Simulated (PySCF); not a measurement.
## C₂H₃B: geometry relaxation

C₂H₃B, computed with RKS PBE-D4/def2-SVP, density fitting (PySCF 2.14.0).

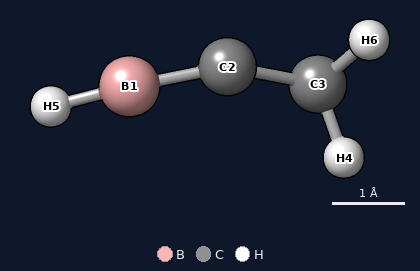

Figure 1. The structure as given in the input (ball-and-stick view, seen at a tilt; atoms are numbered from 1 in the order of the input). Bond lengths as drawn: B–C 1.40 Å, B–H 1.15 Å, C–C 1.44 Å and C–H 1.09 to 1.11 Å.

### The input
```python
import json, numpy as np
from pyscf import gto, scf, dft, mp, cc
EV, BOHR = 27.211386245988, 0.529177210903
mol = gto.M(atom="""
B -1.284700 -1.643598 -0.813182
C -0.818527 -0.454352 -0.237988
C 0.326080 0.324908 0.162505
H 0.919875 -0.118727 0.967509
H -1.470996 -2.631040 -1.372426
H -0.109327 1.250511 0.583465
""", basis="def2-svp", charge=0, spin=0, max_memory=4335, verbose=0)
def mean_field(mol, dm=None):
    mf = dft.RKS(mol, xc="pbe").density_fit()
    mf.conv_tol = 1e-9; mf.grids.level = 4
    mf.kernel(dm0=dm)
    if not mf.converged: mf = mf.newton().run(mf.mo_coeff, mf.mo_occ)
    assert mf.converged
    return mf
def d4(mol):
    from pyscf.dispersion.dftd4 import DFTD4Dispersion
    real = gto.M(atom=[(mol.atom_pure_symbol(i), mol.atom_coord(i)) for i in range(6)], unit='B', charge=mol.charge, spin=None, basis='def2-svp', verbose=0)
    r = DFTD4Dispersion(real, xc="pbe", atm=True).get_dispersion(grad=True); return r["energy"], r["gradient"]
def energy_and_gradient(mol, dm=None):
    mf = mean_field(mol, dm); e, g = d4(mol)
    return mf, (mf.e_tot + e) * EV, (mf.nuc_grad_method().kernel()[:6] + g) * EV / BOHR
out = {}
# rational-function steps on a BFGS-updated Hessian; the first Hessian (eV/A^2) comes from GFN2-xTB
H = np.load("h0.npy"); x = mol.atom_coords(unit="A").ravel(); dm = old = None; trust = 0.2; steps = []
for it in range(90):
    mol.set_geom_(x.reshape(-1, 3), unit="A"); mf, e, g = energy_and_gradient(mol, dm); g = g.ravel(); dm = mf.make_rdm1()
    print(f"relax step {it + 1}: E = {e:.6f} eV, largest force component {abs(g).max():.4f} eV/A", flush=True); steps.append([e, x.reshape(-1, 3).tolist(), (-g).reshape(-1, 3).tolist()])
    if abs(g).max() < 0.03: out['converged'] = True; break
    if old is not None:
        s, z = x - old[0], g - old[1]
        if s @ z > 1e-8: H = H + np.outer(z, z) / (s @ z) - np.outer(H @ s, H @ s) / (s @ H @ s)
        trust = max(0.03, trust / 2) if e > old[2] + 1e-4 else min(0.35, trust * 1.3)
    w, V = np.linalg.eigh(H); w = np.maximum(abs(w), 0.08); f = V.T @ g; M = np.diag(np.append(w, 0.0)); M[-1, :-1] = M[:-1, -1] = f
    dx = V @ (-f / (w - np.linalg.eigvalsh(M)[0])); big = np.linalg.norm(dx.reshape(-1, 3), axis=1).max(); dx *= min(1, trust / big)
    old = (x, g, e); x = x + dx
out.update(energy=e, forces=steps[-1][2], positions=steps[-1][1], steps=steps)
out['s2'] = mf.spin_square()[0]; out['nelec'] = mol.nelec
print(f"Total energy {out['energy']:.6f} eV, <S^2> {out['s2']:.4f}")
json.dump(out, open("out.json", "w"), default=float)
```

Machine: 2 threads of AMD EPYC, 23 GiB of memory available, shared host.

Run as:
```bash
OMP_NUM_THREADS=2 python run.py
```

### Output
```
relax step 1: E = -2788.473732 eV, largest force component 5.8070 eV/A
relax step 2: E = -2789.643775 eV, largest force component 2.4809 eV/A
relax step 3: E = -2789.645530 eV, largest force component 3.1626 eV/A
relax step 4: E = -2789.763762 eV, largest force component 2.5212 eV/A
relax step 5: E = -2788.951939 eV, largest force component 9.6730 eV/A
relax step 6: E = -2789.829524 eV, largest force component 1.7936 eV/A
relax step 7: E = -2789.876348 eV, largest force component 1.0447 eV/A
relax step 8: E = -2789.827521 eV, largest force component 3.8926 eV/A
relax step 9: E = -2789.904670 eV, largest force component 0.8315 eV/A
relax step 10: E = -2789.944494 eV, largest force component 0.7518 eV/A
relax step 11: E = -2789.917863 eV, largest force component 0.8931 eV/A
relax step 12: E = -2789.960389 eV, largest force component 0.4172 eV/A
relax step 13: E = -2789.960267 eV, largest force component 0.4841 eV/A
relax step 14: E = -2789.968170 eV, largest force component 0.3700 eV/A
relax step 15: E = -2789.970060 eV, largest force component 0.1033 eV/A
relax step 16: E = -2789.971002 eV, largest force component 0.0390 eV/A
relax step 17: E = -2789.971216 eV, largest force component 0.0309 eV/A
relax step 18: E = -2789.971313 eV, largest force component 0.0145 eV/A
```

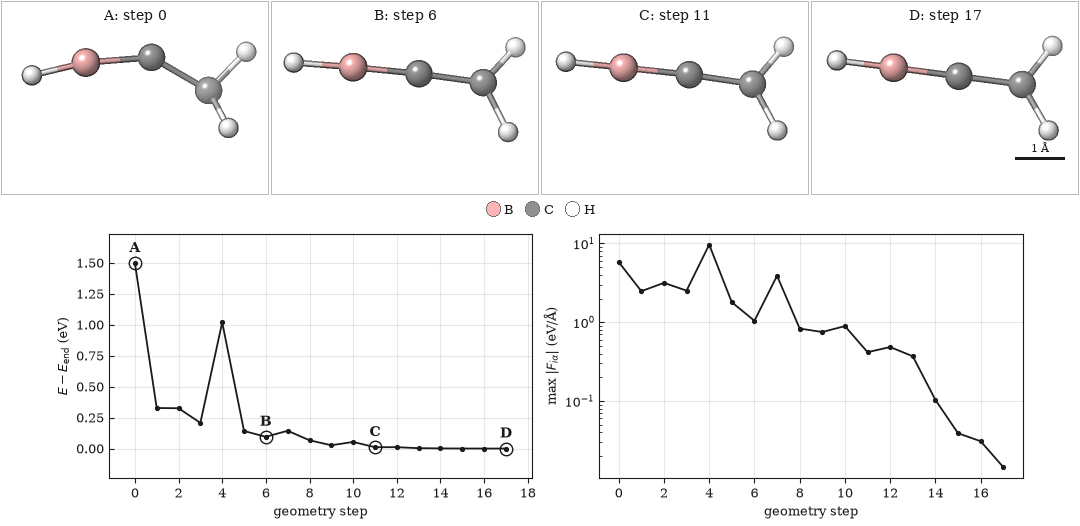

Figure 2. Frames of the relaxation (ball-and-stick view, seen at a tilt) above the curves, on which the letters mark them (the first geometry is step 0 here and step 1 in the log).

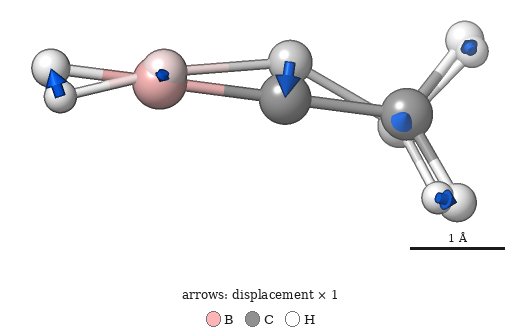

Figure 3. Start (faint) and end (solid) with the displacements as blue arrows, at true length (ball-and-stick view, seen at a tilt). The two geometries are laid on each other by the best rigid fit. The atom that moves furthest after the best rigid fit is C2 (0.39 Å). By element the largest moves are C 0.39 Å, H 0.32 Å, B 0.13 Å. Among the contacts that change: C2–C3 1.441 → 1.333 Å, B1–H5 1.150 → 1.192 Å, B1–C2 1.401 → 1.375 Å, C3–H4 1.094 → 1.110 Å. Among the angles that change: B1–C2–C3 146.9° → 179.9°, C2–C3–H6 104.2° → 122.5°, C2–B1–H5 169.3° → 179.8°. Over 17 geometry steps the energy falls by 1.498 eV. Largest force component: 5.8 eV/Å at the start, 0.014 eV/Å at the end. (Atoms are counted from 1 in the order of the input.)

```
Total energy -2789.971313 eV, <S^2> 0.0000
```

### Trajectory as extended XYZ (Å, eV, eV/Å), 18 frames, from step=1 to step=18
```
6
Properties=species:S:1:pos:R:3:forces:R:3 step=1 energy=-2788.47373
B    -1.2847   -1.6436   -0.8132    0.7287   1.5215   0.5636
C    -0.8185   -0.4544   -0.2380    3.6406   0.2732  -0.1054
C     0.3261    0.3249    0.1625   -5.8070  -1.4565   1.4389
H     0.9199   -0.1187    0.9675    1.2411  -0.6115  -0.4692
H    -1.4710   -2.6310   -1.3724   -0.7107  -1.0018  -0.5486
H    -0.1093    1.2505    0.5835    0.9073   1.2751  -0.8794
6
Properties=species:S:1:pos:R:3:forces:R:3 step=2 energy=-2789.64378
B    -1.2287   -1.6475   -0.8557    0.1613   0.2890   0.1199
C    -0.7295   -0.5064   -0.2479   -0.1313  -1.5411  -1.0788
C     0.1714    0.2924    0.2851   -0.1118   1.2094   2.4809
H     0.9936   -0.1107    0.9496   -0.0667   0.1635  -0.8166
H    -1.5592   -2.6567   -1.3890   -0.2895   0.0070  -0.0866
H    -0.0853    1.3567    0.5478    0.4380  -0.1278  -0.6188
6
Properties=species:S:1:pos:R:3:forces:R:3 step=3 energy=-2789.64553
B    -1.0950   -1.6963   -1.0003   -0.6333  -1.0953  -0.4663
C    -0.5886   -0.6032   -0.3595    2.5373   3.1626   3.0470
C     0.0977    0.3256    0.4959   -2.3880  -2.1382  -2.7678
H     0.9521   -0.0228    1.1098   -0.0597   0.1226  -0.0075
H    -1.5992   -2.6899   -1.5083    0.3020   0.6876   0.1798
H    -0.2044    1.4143    0.5523    0.2419  -0.7392   0.0148
6
Properties=species:S:1:pos:R:3:forces:R:3 step=4 energy=-2789.76376
B    -1.2052   -1.7063   -0.8511   -0.1563  -0.2072  -0.3215
C    -0.6306   -0.6640   -0.1530   -0.0708   0.4333  -0.0791
C     0.0768    0.3157    0.4228    2.5212  -2.1261   0.7310
H     1.1602   -0.0016    0.8612   -1.9940   0.8218  -0.7165
H    -1.6872   -2.5841   -1.5424    0.1778   0.3931   0.4227
H    -0.1513    1.3681    0.5524   -0.4778   0.6851  -0.0366
6
Properties=species:S:1:pos:R:3:forces:R:3 step=5 energy=-2788.95194
B    -1.2843   -1.6326   -0.8139    1.2385   1.8471   1.0791
C    -0.6408   -0.5862   -0.1143   -7.0968  -8.1852  -5.0314
C     0.1857    0.1574    0.3585    3.8144   9.6730   2.9997
H     0.9019   -0.0621    1.0895    1.9214  -0.6783   1.4028
H    -1.6111   -2.5117   -1.4969   -0.5886  -0.6410  -0.4188
H     0.0112    1.3631    0.2671    0.7113  -2.0157  -0.0314
6
Properties=species:S:1:pos:R:3:forces:R:3 step=6 energy=-2789.82952
B    -1.2340   -1.6743   -0.8469    0.1528   0.1779  -0.0298
C    -0.6473   -0.6181   -0.1837    0.4095  -0.5693  -0.3035
C     0.1939    0.2510    0.3722   -1.7936   1.5722   0.1691
H     0.9685   -0.0230    1.0696    1.0030  -0.4051   0.4279
H    -1.6612   -2.5706   -1.4968   -0.2286  -0.0760  -0.0117
H    -0.0572    1.3628    0.3756    0.4569  -0.6996  -0.2519
6
Properties=species:S:1:pos:R:3:forces:R:3 step=7 energy=-2789.87635
B    -1.2847   -1.6639   -0.8481   -0.3007  -0.5099  -0.4618
C    -0.5734   -0.6767   -0.1974    0.3955   0.7593   0.5864
C     0.1642    0.2601    0.4444    0.6799  -0.4210  -0.3893
H     1.1271   -0.0312    1.0035   -1.0447   0.2748  -0.3836
H    -1.8858   -2.5429   -1.4731    0.4303   0.7010   0.5426
H     0.0154    1.3826    0.3607   -0.1605  -0.8044   0.1057
6
Properties=species:S:1:pos:R:3:forces:R:3 step=8 energy=-2789.82752
B    -1.2036   -1.6211   -0.9779    0.3736   0.5098   0.6745
C    -0.5555   -0.6411   -0.2423    0.2239   0.4794  -0.0550
C     0.1352    0.2938    0.4500    0.4523  -3.8926  -0.3771
H     1.0316   -0.0493    1.0239   -0.1206   0.3054  -0.1166
H    -1.7118   -2.5435   -1.5117   -0.1591  -0.1510  -0.2626
H    -0.1332    1.2892    0.5480   -0.7700   2.7490   0.1369
6
Properties=species:S:1:pos:R:3:forces:R:3 step=9 energy=-2789.90467
B    -1.2221   -1.6515   -0.8853    0.0640   0.1100   0.1662
C    -0.5749   -0.6344   -0.2248    0.0531  -0.6398  -0.4944
C     0.1930    0.2592    0.3763   -0.8315   0.5940   0.4311
H     1.0077   -0.0088    1.0430    0.7706  -0.2489   0.2630
H    -1.7461   -2.5595   -1.4283   -0.2007  -0.1597  -0.1841
H    -0.0950    1.3229    0.4092    0.1446   0.3444  -0.1818
6
Properties=species:S:1:pos:R:3:forces:R:3 step=10 energy=-2789.94449
B    -1.2127   -1.6905   -0.8731    0.0436  -0.0761  -0.1805
C    -0.5625   -0.6897   -0.2019    0.5532   0.6984   0.5785
C     0.1377    0.2639    0.4390   -0.1990   0.1921  -0.2075
H     1.0404    0.0312    1.0668   -0.3746   0.0801  -0.2231
H    -1.7173   -2.5544   -1.5067   -0.1780  -0.1428  -0.0373
H    -0.1229    1.3671    0.3661    0.1548  -0.7518   0.0699
6
Properties=species:S:1:pos:R:3:forces:R:3 step=11 energy=-2789.91786
B    -1.2578   -1.6161   -0.9212   -0.2811  -0.2394  -0.1778
C    -0.5217   -0.6640   -0.2180   -0.3550  -0.4859  -0.3296
C     0.2056    0.2253    0.4669   -0.0851  -0.1658  -0.2443
H     1.1000   -0.0748    1.0503   -0.0056   0.0227   0.0545
H    -1.9424   -2.4553   -1.5511    0.7469   0.8931   0.6598
H    -0.0207    1.3122    0.4634   -0.0201  -0.0248   0.0373
6
Properties=species:S:1:pos:R:3:forces:R:3 step=12 energy=-2789.96039
B    -1.2334   -1.6390   -0.9072   -0.1757  -0.2134  -0.0719
C    -0.5360   -0.6614   -0.2256   -0.0952  -0.2091  -0.1950
C     0.1802    0.2489    0.4347   -0.0071  -0.2611   0.0295
H     1.0687   -0.0333    1.0324    0.0848   0.0043   0.0412
H    -1.8497   -2.5102   -1.4878    0.2761   0.4172   0.2309
H    -0.0669    1.3221    0.4438   -0.0829   0.2619  -0.0347
6
Properties=species:S:1:pos:R:3:forces:R:3 step=13 energy=-2789.96027
B    -1.2465   -1.6372   -0.9178    0.4733   0.4841   0.2382
C    -0.5507   -0.6788   -0.2003   -0.1638  -0.2814  -0.1063
C     0.1631    0.2297    0.4702   -0.1380   0.1572  -0.1329
H     1.0527   -0.0429    1.0775   -0.0492   0.0225  -0.0019
H    -1.7730   -2.4652   -1.5811   -0.1887  -0.1344  -0.0417
H    -0.0830    1.3202    0.4415    0.0664  -0.2480   0.0444
6
Properties=species:S:1:pos:R:3:forces:R:3 step=14 energy=-2789.96817
B    -1.2008   -1.6686   -0.8981   -0.1804  -0.2406  -0.2127
C    -0.5379   -0.6863   -0.2136    0.3225   0.3700   0.2739
C     0.1518    0.2519    0.4424   -0.0389  -0.0621  -0.0125
H     1.0482    0.0101    1.0570   -0.0900   0.0273  -0.0587
H    -1.7746   -2.5110   -1.5147   -0.0252  -0.0165   0.0118
H    -0.1248    1.3289    0.4161    0.0119  -0.0782  -0.0019
6
Properties=species:S:1:pos:R:3:forces:R:3 step=15 energy=-2789.97006
B    -1.2152   -1.6575   -0.9063   -0.0226  -0.0216   0.0562
C    -0.5247   -0.6826   -0.2216    0.0166  -0.0415  -0.0798
C     0.1666    0.2514    0.4330   -0.0138  -0.1033   0.0500
H     1.0597    0.0075    1.0450    0.0152  -0.0040  -0.0095
H    -1.8127   -2.5173   -1.4824    0.0382   0.0738   0.0105
H    -0.1121    1.3224    0.4210   -0.0337   0.0964  -0.0274
6
Properties=species:S:1:pos:R:3:forces:R:3 step=16 energy=-2789.97100
B    -1.2150   -1.6616   -0.9006    0.0083  -0.0044   0.0021
C    -0.5234   -0.6868   -0.2193    0.0348   0.0137   0.0030
C     0.1641    0.2499    0.4363   -0.0359  -0.0390   0.0014
H     1.0578    0.0099    1.0492    0.0042   0.0036  -0.0036
H    -1.8058   -2.5120   -1.4921   -0.0068   0.0168   0.0063
H    -0.1167    1.3232    0.4145   -0.0047   0.0092  -0.0093
6
Properties=species:S:1:pos:R:3:forces:R:3 step=17 energy=-2789.97122
B    -1.2136   -1.6657   -0.8968   -0.0026  -0.0179  -0.0114
C    -0.5183   -0.6907   -0.2204    0.0309   0.0261   0.0197
C     0.1640    0.2505    0.4338   -0.0138  -0.0058   0.0005
H     1.0597    0.0179    1.0478   -0.0149   0.0046  -0.0122
H    -1.8104   -2.5147   -1.4840   -0.0032   0.0123   0.0061
H    -0.1219    1.3233    0.4063    0.0036  -0.0194  -0.0027
6
Properties=species:S:1:pos:R:3:forces:R:3 step=18 energy=-2789.97131
B    -1.2124   -1.6689   -0.8941   -0.0020  -0.0135  -0.0145
C    -0.5130   -0.6942   -0.2214    0.0014   0.0092   0.0099
C     0.1644    0.2506    0.4319   -0.0040   0.0036  -0.0035
H     1.0606    0.0233    1.0458    0.0015   0.0025   0.0014
H    -1.8156   -2.5152   -1.4784    0.0003   0.0065   0.0062
H    -0.1266    1.3215    0.4014    0.0027  -0.0084   0.0004
```

### Key numbers

```json
{"quantity": "outcome", "value": "converged"}
{"quantity": "total energy", "value": "−2789.9713 eV"}
{"quantity": "largest force (length of the vector) at the end", "value": "0.020 eV/Å"}
{"quantity": "wall time", "value": "42 s (CPU time 80 s)"}
{"quantity": "peak memory", "value": "0.57 GiB"}
```
